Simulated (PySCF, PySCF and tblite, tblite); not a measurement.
**C6H10O2S: conformers and averaged spectra**

Aim: find the conformers of C6H10O2S (`C=C(C)C1CS(=O)(=O)C1`), weigh them, and average their properties.

Programs: PySCF 2.14.0 with density-fitted response routines of our own, and tblite 0.8.0. All values are computed, except where a source is named. Atoms count from 0 throughout.

## 1. The starting structure

19 atoms, charge 0, multiplicity 1; geometry from: MMFF94s geometry.

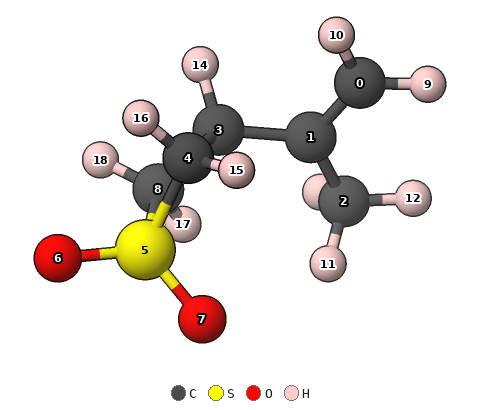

The starting geometry (carbon dark grey, sulfur yellow, oxygen red, hydrogen pink), atoms numbered.

## 2. GFN2-xTB relaxation, conformer 1

The job: settings as JSON, then the geometry in Å.

```
{"job": {"xc": "GFN2-xTB", "basis": "xTB", "kind": "relax"}, "charge": 0, "multiplicity": 1}
C     -1.721800     0.286700     1.558600
C     -1.139000     0.098600     0.361500
C     -1.720200     0.618400    -0.897700
C      0.142500    -0.691100     0.346400
C      1.377800     0.040900     0.941100
S      2.042200     0.281500    -0.680100
O      3.392800    -0.241700    -0.780300
O      1.671000     1.563700    -1.237600
C      0.850100    -0.968600    -0.998300
H     -2.664200     0.846000     1.645400
H     -1.320800    -0.099200     2.485300
H     -1.040800     1.300500    -1.400700
H     -2.661300     1.178200    -0.708100
H     -1.967700    -0.202000    -1.583000
H     -0.035500    -1.642700     0.879500
H      1.186100     0.981400     1.476600
H      2.023200    -0.583300     1.561600
H      0.274500    -0.801800    -1.916100
H      1.301300    -1.956400    -1.061600
```

Launch:

```bash
$ OMP_NUM_THREADS=1 python ens_run.py task.json out
```

The driver reads the study from task.json and runs its stages one after another.

Log:

```text
step      E/eV     max force
  0    -796.16261    2.184
  1    -796.29095    0.918
  2    -796.32562    0.607
  3    -796.35251    0.383
  4    -796.37118    0.261
  5    -796.37850    0.247
  6    -796.38581    0.253
  7    -796.39339    0.312
  8    -796.39871    0.190
  9    -796.40142    0.097
 10    -796.40299    0.131
 11    -796.40469    0.132
 12    -796.40667    0.116
 13    -796.40871    0.128
 14    -796.41062    0.103
 15    -796.41252    0.114
 16    -796.41451    0.108
 17    -796.41628    0.078
 18    -796.41743    0.061
 19    -796.41811    0.067
 20    -796.41870    0.062
 21    -796.41946    0.068
 22    -796.42037    0.065
 23    -796.42126    0.067
 24    -796.42200    0.061
 25    -796.42268    0.058
 26    -796.42342    0.058
 27    -796.42426    0.085
 28    -796.42519    0.103
 29    -796.42617    0.088
 30    -796.42712    0.059
 31    -796.42798    0.062
 32    -796.42879    0.079
 33    -796.42973    0.092
 34    -796.43100    0.087
 35    -796.43261    0.106
 36    -796.43434    0.103
 37    -796.43597    0.087
 38    -796.43744    0.099
 39    -796.43886    0.091
 40    -796.44034    0.080
 41    -796.44168    0.078
 42    -796.44273    0.071
 43    -796.44357    0.060
 44    -796.44436    0.064
 45    -796.44504    0.069
 46    -796.44552    0.061
 47    -796.44590    0.050
 48    -796.44629    0.048
 49    -796.44676    0.048
 50    -796.44717    0.049
 51    -796.44750    0.045
 52    -796.44785    0.040
 53    -796.44785    0.040
 54    -796.44801    0.035
 55    -796.44840    0.032
 56    -796.44852    0.041
 57    -796.44880    0.044
 58    -796.44907    0.046
 59    -796.44931    0.042
 60    -796.44960    0.054
 61    -796.44998    0.056
 62    -796.45040    0.049
 63    -796.45077    0.052
 64    -796.45113    0.061
 65    -796.45157    0.065
 66    -796.45213    0.075
 67    -796.45278    0.070
 68    -796.45345    0.058
 69    -796.45412    0.057
 70    -796.45472    0.049
 71    -796.45518    0.048
 72    -796.45554    0.046
 73    -796.45589    0.041
 74    -796.45631    0.048
 75    -796.45679    0.054
 76    -796.45733    0.048
 77    -796.45795    0.064
 78    -796.45871    0.077
 79    -796.45968    0.080
 80    -796.46087    0.079
 81    -796.46230    0.093
 82    -796.46404    0.112
 83    -796.46618    0.124
 84    -796.46837    0.108
 85    -796.47006    0.075
 86    -796.47090    0.115
 87    -796.47147    0.127
 88    -796.47263    0.098
 89    -796.47415    0.075
 90    -796.47520    0.077
 91    -796.47657    0.079
 92    -796.47776    0.083
 93    -796.47903    0.076
 94    -796.48008    0.087
 95    -796.48080    0.053
 96    -796.48108    0.100
 97    -796.48179    0.059
 98    -796.48243    0.056
 99    -796.48328    0.083
100    -796.48418    0.085
101    -796.48503    0.075
102    -796.48580    0.073
103    -796.48650    0.077
104    -796.48715    0.084
105    -796.48779    0.082
106    -796.48845    0.067
107    -796.48917    0.046
108    -796.48996    0.054
109    -796.49070    0.057
110    -796.49126    0.050
111    -796.49168    0.039
112    -796.49205    0.040
113    -796.49246    0.043
114    -796.49291    0.042
115    -796.49335    0.049
116    -796.49376    0.055
117    -796.49414    0.065
118    -796.49453    0.057
119    -796.49488    0.047
120    -796.49513    0.039
121    -796.49529    0.038
122    -796.49539    0.021
123    -796.49547    0.019
124    -796.49555    0.019
125    -796.49563    0.020
126    -796.49570    0.020
127    -796.49578    0.026
128    -796.49586    0.027
129    -796.49597    0.028
130    -796.49608    0.024
131    -796.49619    0.017
132    -796.49626    0.017
133    -796.49632    0.015
134    -796.49635    0.013
135    -796.49638    0.010
136    -796.49639    0.008
137    -796.49641    0.008
138    -796.49642    0.006
139    -796.49643    0.008
140    -796.49643    0.006
141    -796.49644    0.008
142    -796.49644    0.007
143    -796.49645    0.005
144    -796.49645    0.003
```

Gain 0.334 eV; displacement 0.56 Å root mean square.

GFN2-xTB relaxation, conformer 2:

The job: settings as JSON, then the geometry in Å.

```
{"job": {"xc": "GFN2-xTB", "basis": "xTB", "kind": "relax"}, "charge": 0, "multiplicity": 1}
C     -1.778400     0.961800    -0.032600
C     -1.193800    -0.232100    -0.081200
C     -1.966000    -1.516100    -0.177600
C      0.300900    -0.355500    -0.016500
C      1.013100     0.327900     1.191700
S      2.415500     0.620900     0.145500
O      3.316500    -0.512900     0.122300
O      2.888800     1.994000     0.251800
C      1.124600     0.452500    -1.041000
H     -2.874300     1.051800    -0.073600
H     -1.242900     1.897400     0.045500
H     -1.696500    -2.057500    -1.087700
H     -3.059300    -1.328400    -0.211600
H     -1.772500    -2.155500     0.680500
H      0.580500    -1.418600    -0.052900
H      0.575000     1.266300     1.559300
H      1.229700    -0.317400     2.040100
H      0.713000     1.423000    -1.336700
H      1.416300    -0.092400    -1.932600
```

Log:

```text
step      E/eV     max force
  0    -796.17770    1.879
  1    -796.29162    0.998
  2    -796.33857    0.657
  3    -796.38021    0.465
  4    -796.39415    0.258
  5    -796.40120    0.240
  6    -796.40899    0.249
  7    -796.41620    0.239
  8    -796.42051    0.149
  9    -796.42246    0.125
 10    -796.42351    0.117
 11    -796.42446    0.089
 12    -796.42545    0.083
 13    -796.42621    0.067
 14    -796.42688    0.069
 15    -796.42747    0.066
 16    -796.42794    0.050
 17    -796.42830    0.047
 18    -796.42859    0.050
 19    -796.42887    0.043
 20    -796.42915    0.048
 21    -796.42943    0.046
 22    -796.42969    0.041
 23    -796.42995    0.042
 24    -796.43021    0.036
 25    -796.43021    0.036
 26    -796.43033    0.029
 27    -796.43054    0.033
 28    -796.43062    0.038
 29    -796.43077    0.038
 30    -796.43094    0.033
 31    -796.43106    0.030
 32    -796.43124    0.039
 33    -796.43143    0.042
 34    -796.43166    0.050
 35    -796.43191    0.044
 36    -796.43220    0.041
 37    -796.43254    0.054
 38    -796.43285    0.053
 39    -796.43311    0.040
 40    -796.43339    0.041
 41    -796.43377    0.057
 42    -796.43434    0.081
 43    -796.43513    0.081
 44    -796.43604    0.078
 45    -796.43693    0.077
 46    -796.43788    0.078
 47    -796.43882    0.088
 48    -796.43954    0.088
 49    -796.44020    0.067
 50    -796.44094    0.062
 51    -796.44163    0.063
 52    -796.44136    0.191
 53    -796.44227    0.057
 54    -796.44247    0.052
 55    -796.44325    0.065
 56    -796.44370    0.061
 57    -796.44460    0.054
 58    -796.44496    0.054
 59    -796.44525    0.099
 60    -796.44557    0.043
 61    -796.44588    0.040
 62    -796.44624    0.057
 63    -796.44643    0.049
 64    -796.44699    0.071
 65    -796.44784    0.077
 66    -796.44451    0.514
 67    -796.44973    0.088
 68    -796.45125    0.075
 69    -796.44351    0.286
 70    -796.45129    0.132
 71    -796.45340    0.373
 72    -796.45709    0.263
 73    -796.45666    0.497
 74    -796.46239    0.391
 75    -796.46708    0.223
 76    -796.47064    0.401
 77    -796.47352    0.121
 78    -796.47692    0.107
 79    -796.47847    0.104
 80    -796.47896    0.060
 81    -796.47965    0.119
 82    -796.48066    0.134
 83    -796.48167    0.148
 84    -796.48237    0.113
 85    -796.48308    0.099
 86    -796.48350    0.092
 87    -796.48383    0.069
 88    -796.48409    0.037
 89    -796.48427    0.024
 90    -796.48438    0.026
 91    -796.48447    0.038
 92    -796.48455    0.034
 93    -796.48461    0.018
 94    -796.48464    0.011
 95    -796.48465    0.010
 96    -796.48466    0.012
 97    -796.48468    0.013
 98    -796.48469    0.009
 99    -796.48470    0.006
100    -796.48470    0.005
101    -796.48471    0.007
102    -796.48472    0.007
103    -796.48473    0.008
104    -796.48473    0.008
105    -796.48474    0.007
106    -796.48475    0.007
107    -796.48475    0.004
108    -796.48476    0.002
```

Gain 0.307 eV; displacement 0.69 Å root mean square.

## 3. GFN2-xTB relaxation, conformer 3

The job: settings as JSON, then the geometry in Å.

```
{"job": {"xc": "GFN2-xTB", "basis": "xTB", "kind": "relax"}, "charge": 0, "multiplicity": 1}
C      1.915200     1.354600     0.043300
C      1.218300     0.212400     0.157500
C      1.759100    -0.949700     0.971600
C     -0.068100     0.079300    -0.588900
C     -1.187400     1.069300    -0.153200
S     -2.406100    -0.140200    -0.595000
O     -2.697300    -0.122100    -2.012900
O     -3.413400    -0.261200     0.432000
C     -0.978200    -1.138600    -0.226300
H      2.856700     1.503400     0.547800
H      1.544600     2.183300    -0.563200
H      1.114000    -1.129300     1.844900
H      2.762700    -0.761000     1.338700
H      1.781300    -1.855900     0.356200
H      0.127800     0.118800    -1.661300
H     -1.224900     1.329500     0.915700
H     -1.245800     1.987200    -0.755900
H     -0.988500    -1.468100     0.816900
H     -0.879900    -2.002400    -0.875200
```

Log:

```text
step      E/eV     max force
  0    -796.03880    2.282
  1    -796.19851    0.898
  2    -796.26717    0.812
  3    -796.32309    0.600
  4    -796.34203    0.257
  5    -796.34795    0.242
  6    -796.35667    0.274
  7    -796.36381    0.234
  8    -796.36769    0.115
  9    -796.36936    0.131
 10    -796.37037    0.082
 11    -796.37114    0.057
 12    -796.37161    0.051
 13    -796.37195    0.053
 14    -796.37242    0.057
 15    -796.37276    0.051
 16    -796.37300    0.036
 17    -796.37300    0.036
 18    -796.37310    0.030
 19    -796.37343    0.046
 20    -796.37352    0.041
 21    -796.37370    0.057
 22    -796.37405    0.049
 23    -796.37427    0.047
 24    -796.37467    0.054
 25    -796.37511    0.052
 26    -796.37565    0.050
 27    -796.37617    0.072
 28    -796.37674    0.061
 29    -796.37740    0.066
 30    -796.37817    0.073
 31    -796.37889    0.065
 32    -796.37948    0.061
 33    -796.38000    0.055
 34    -796.38052    0.056
 35    -796.38097    0.051
 36    -796.38129    0.034
 37    -796.38150    0.038
 38    -796.38166    0.029
 39    -796.38179    0.029
 40    -796.38190    0.027
 41    -796.38201    0.025
 42    -796.38213    0.039
 43    -796.38229    0.031
 44    -796.38244    0.029
 45    -796.38257    0.032
 46    -796.38267    0.026
 47    -796.38276    0.022
 48    -796.38283    0.021
 49    -796.38289    0.018
 50    -796.38294    0.020
 51    -796.38302    0.021
 52    -796.38311    0.028
 53    -796.38320    0.029
 54    -796.38327    0.019
 55    -796.38333    0.019
 56    -796.38339    0.018
 57    -796.38344    0.016
 58    -796.38348    0.013
 59    -796.38351    0.010
 60    -796.38353    0.010
 61    -796.38355    0.010
 62    -796.38356    0.006
 63    -796.38357    0.006
 64    -796.38358    0.007
 65    -796.38359    0.009
 66    -796.38360    0.007
 67    -796.38360    0.006
 68    -796.38361    0.008
 69    -796.38362    0.011
 70    -796.38364    0.012
 71    -796.38365    0.009
 72    -796.38367    0.009
 73    -796.38369    0.010
 74    -796.38371    0.016
 75    -796.38374    0.020
 76    -796.38377    0.014
 77    -796.38380    0.012
 78    -796.38383    0.014
 79    -796.38388    0.025
 80    -796.38394    0.032
 81    -796.38401    0.024
 82    -796.38407    0.024
 83    -796.38411    0.021
 84    -796.38416    0.027
 85    -796.38423    0.032
 86    -796.38431    0.027
 87    -796.38438    0.020
 88    -796.38444    0.019
 89    -796.38452    0.030
 90    -796.38465    0.036
 91    -796.38483    0.032
 92    -796.38502    0.036
 93    -796.38512    0.048
 94    -796.38485    0.123
 95    -796.38535    0.034
 96    -796.38544    0.025
 97    -796.38561    0.109
 98    -796.38598    0.046
 99    -796.38634    0.049
100    -796.38605    0.276
101    -796.38866    0.089
102    -796.39035    0.078
103    -796.38705    0.321
104    -796.39207    0.108
105    -796.39283    0.151
106    -796.39302    0.248
107    -796.39350    0.207
108    -796.39364    0.202
109    -796.39470    0.208
110    -796.39553    0.198
111    -796.39634    0.191
112    -796.39700    0.190
113    -796.39787    0.187
114    -796.39839    0.184
115    -796.39887    0.185
116    -796.39933    0.190
117    -796.39993    0.189
118    -796.40051    0.199
119    -796.40085    0.192
120    -796.40111    0.213
121    -796.40135    0.212
122    -796.40168    0.210
123    -796.40183    0.216
124    -796.40203    0.221
125    -796.40217    0.220
126    -796.40230    0.213
127    -796.40238    0.206
128    -796.40244    0.199
129    -796.40248    0.197
130    -796.40252    0.198
131    -796.40256    0.202
132    -796.40260    0.204
133    -796.40264    0.205
134    -796.40267    0.203
135    -796.40270    0.201
136    -796.40272    0.200
137    -796.40273    0.203
138    -796.40274    0.204
139    -796.40275    0.207
140    -796.40275    0.209
141    -796.40276    0.208
142    -796.40277    0.205
143    -796.40277    0.203
144    -796.40277    0.200
145    -796.40278    0.200
146    -796.40278    0.201
147    -796.40279    0.202
148    -796.40279    0.204
149    -796.40280    0.205
150    -796.40280    0.205
151    -796.40281    0.202
152    -796.40282    0.200
153    -796.40282    0.198
154    -796.40283    0.199
155    -796.40284    0.199
156    -796.40286    0.204
157    -796.40289    0.205
158    -796.40293    0.213
159    -796.40296    0.207
160    -796.40300    0.209
161    -796.40305    0.194
162    -796.40312    0.189
163    -796.40478    0.120
164    -796.40766    0.187
165    -796.41246    0.199
166    -796.41559    0.173
167    -796.41775    0.174
168    -796.42038    0.112
169    -796.42202    0.167
170    -796.42413    0.151
171    -796.42566    0.146
172    -796.42726    0.106
173    -796.42800    0.091
174    -796.42848    0.061
175    -796.42878    0.067
176    -796.42905    0.040
177    -796.42918    0.026
178    -796.42931    0.021
179    -796.42945    0.023
180    -796.42955    0.021
181    -796.42964    0.018
182    -796.42969    0.021
183    -796.42973    0.014
184    -796.42975    0.014
185    -796.42978    0.010
186    -796.42979    0.008
187    -796.42980    0.008
188    -796.42981    0.007
189    -796.42982    0.009
190    -796.42983    0.007
191    -796.42983    0.006
192    -796.42983    0.005
193    -796.42984    0.003
```

Gain 0.391 eV; displacement 0.62 Å root mean square.

## 4. Shieldings, conformer 1: KT2/pcSseg-1 in cyclohexane

The job: settings as JSON, then the geometry in Å.

```
{"job": {"xc": "KT2", "basis": "pcSseg-1", "solvent": "cyclohexane", "kind": "nmr", "pop": true}, "charge": 0, "multiplicity": 1}
C     -2.010703    -0.231579     1.414230
C     -1.122053     0.010580     0.462690
C     -1.400479     0.950805    -0.671663
C      0.237397    -0.641633     0.495500
C      1.350398     0.386649     0.788016
S      1.983322     0.158538    -0.909191
O      3.326453    -0.342572    -0.955893
O      1.649318     1.246634    -1.785211
C      0.720636    -1.160232    -0.870631
H     -2.974591     0.247092     1.421973
H     -1.815184    -0.916363     2.221857
H     -0.488418     1.404991    -1.049631
H     -2.088288     1.731798    -0.357520
H     -1.872135     0.413731    -1.495147
H      0.229812    -1.437024     1.245063
H      1.001341     1.387799     1.016070
H      2.078255     0.057554     1.520808
H     -0.008643    -1.122692    -1.670474
H      1.193756    -2.134826    -0.828309
```

Log:

```text
coarse grid: 16512 points
cycle   1  E = -792.1386716358  dE =  1.783e+00  |g| = 1.289e+00  |ddm| = 4.273e+00
cycle   2  E = -790.6428132480  dE =  1.496e+00  |g| = 2.957e+00  |ddm| = 4.081e+00
cycle   3  E = -792.4094643197  dE = -1.767e+00  |g| = 4.434e-01  |ddm| = 3.461e+00
cycle   4  E = -792.4549856687  dE = -4.552e-02  |g| = 1.800e-01  |ddm| = 6.348e-01
cycle   5  E = -792.4614908621  dE = -6.505e-03  |g| = 8.184e-02  |ddm| = 2.198e-01
cycle   6  E = -792.4630365540  dE = -1.546e-03  |g| = 2.502e-02  |ddm| = 8.483e-02
cycle   7  E = -792.4631809675  dE = -1.444e-04  |g| = 8.314e-03  |ddm| = 2.557e-02
cycle   8  E = -792.4631949036  dE = -1.394e-05  |g| = 3.280e-03  |ddm| = 1.030e-02
cycle   9  E = -792.4631967738  dE = -1.870e-06  |g| = 1.284e-03  |ddm| = 3.608e-03
final grid: 155136 points
cycle  10  E = -792.5749326568  dE = -3.042e-04  |g| = 2.101e-02  |ddm| = 8.080e-02
cycle  11  E = -792.5747966656  dE =  1.360e-04  |g| = 3.293e-02  |ddm| = 4.136e-02
cycle  12  E = -792.5750055830  dE = -2.089e-04  |g| = 6.730e-03  |ddm| = 2.959e-02
cycle  13  E = -792.5750144974  dE = -8.914e-06  |g| = 1.798e-03  |ddm| = 6.744e-03
cycle  14  E = -792.5750151167  dE = -6.193e-07  |g| = 7.012e-04  |ddm| = 1.930e-03
cycle  15  E = -792.5750152138  dE = -9.711e-08  |g| = 1.782e-04  |ddm| = 6.503e-04
cycle  16  E = -792.5750152201  dE = -6.262e-09  |g| = 4.843e-05  |ddm| = 2.066e-04
cycle  17  E = -792.5750152206  dE = -4.597e-10  |g| = 1.716e-05  |ddm| = 6.081e-05
converged SCF energy = -792.5750152206

GIAO shielding tensors (ppm)
atom      isotropic    diamagn.    paramagn.     s11        s22        s33       span
  0 C       76.204     251.965    -175.762    -13.978    101.122    141.467    155.445
  1 C       38.157     261.421    -223.264    -71.551     36.942    149.078    220.629
  2 C      168.419     250.330     -81.911    159.033    160.441    185.783     26.750
  3 C      154.933     253.141     -98.209    139.741    144.067    180.989     41.248
  4 C      105.755     259.611    -153.856     51.846    103.670    161.747    109.901
  5 S      229.415    1052.701    -823.285     97.647    178.583    412.016    314.369
  6 O       64.599     396.903    -332.304     44.887     53.571     95.338     50.451
  7 O       88.212     402.431    -314.219     70.675     79.334    114.626     43.950
  8 C      110.780     258.849    -148.069     60.910    104.742    166.688    105.778
  9 H       26.654      30.561      -3.907     24.064     24.877     31.021      6.957
 10 H       26.547      32.211      -5.663     23.452     25.098     31.092      7.641
 11 H       28.701      32.404      -3.703     22.337     28.852     34.914     12.577
 12 H       29.713      29.986      -0.274     25.777     28.129     35.233      9.456
 13 H       29.472      30.006      -0.534     26.289     26.909     35.219      8.930
 14 H       28.523      35.212      -6.688     24.213     27.961     33.396      9.183
 15 H       27.732      32.542      -4.810     24.451     27.317     31.427      6.977
 16 H       27.045      31.551      -4.506     23.725     27.014     30.396      6.671
 17 H       27.445      32.623      -5.178     24.246     27.056     31.031      6.785
 18 H       27.255      31.161      -3.906     23.973     26.786     31.007      7.034
```

Run time: 24 s. Hardware: 1 thread of AMD EPYC 9R45, shared host; peak memory 0.9 GiB.

In short: HOMO -6.28 eV, LUMO -0.88 eV; dipole 4.65 D.

## 5. Single-point energy, conformer 1: B3LYP/def2-SVP in cyclohexane

The job, as its differences from that of step 4:

```diff
@@ -1,2 +1,2 @@
-{"job": {"xc": "KT2", "basis": "pcSseg-1", "solvent": "cyclohexane", "kind": "nmr", "pop": true}, "charge": 0, "multiplicity": 1}
+{"job": {"xc": "B3LYP", "basis": "def2-SVP", "solvent": "cyclohexane", "kind": "sp"}, "charge": 0, "multiplicity": 1}
 C     -2.010703    -0.231579     1.414230
```

Log:

```text
coarse grid: 16512 points
cycle   1  E = -782.3756081793  dE =  1.908e+00  |g| = 1.214e+00  |ddm| = 5.028e+00
cycle   2  E = -781.5672564445  dE =  8.084e-01  |g| = 2.375e+00  |ddm| = 3.716e+00
cycle   3  E = -782.6473834118  dE = -1.080e+00  |g| = 2.579e-01  |ddm| = 2.776e+00
cycle   4  E = -782.6630251086  dE = -1.564e-02  |g| = 9.353e-02  |ddm| = 4.230e-01
cycle   5  E = -782.6649963103  dE = -1.971e-03  |g| = 3.350e-02  |ddm| = 1.304e-01
cycle   6  E = -782.6652587473  dE = -2.624e-04  |g| = 8.439e-03  |ddm| = 3.847e-02
cycle   7  E = -782.6652749517  dE = -1.620e-05  |g| = 2.438e-03  |ddm| = 9.847e-03
cycle   8  E = -782.6652761745  dE = -1.223e-06  |g| = 7.989e-04  |ddm| = 3.093e-03
final grid: 155136 points
cycle   9  E = -782.7851714808  dE = -5.107e-05  |g| = 6.727e-03  |ddm| = 5.632e-02
cycle  10  E = -782.7851574489  dE =  1.403e-05  |g| = 1.038e-02  |ddm| = 1.915e-02
cycle  11  E = -782.7851824314  dE = -2.498e-05  |g| = 1.986e-03  |ddm| = 1.298e-02
cycle  12  E = -782.7851832402  dE = -8.089e-07  |g| = 1.659e-04  |ddm| = 2.079e-03
cycle  13  E = -782.7851832433  dE = -3.025e-09  |g| = 1.333e-04  |ddm| = 3.203e-04
cycle  14  E = -782.7851832467  dE = -3.457e-09  |g| = 4.093e-05  |ddm| = 1.523e-04
cycle  15  E = -782.7851832470  dE = -3.115e-10  |g| = 1.134e-05  |ddm| = 5.277e-05
converged SCF energy = -782.7851832470
```

Wall time 11 s (1 thread of AMD EPYC 9R45, shared host); peak memory 0.81 GiB.

In short: HOMO -7.06 eV, LUMO 0.11 eV; dipole 4.70 D.

[end of part 1 of 2]
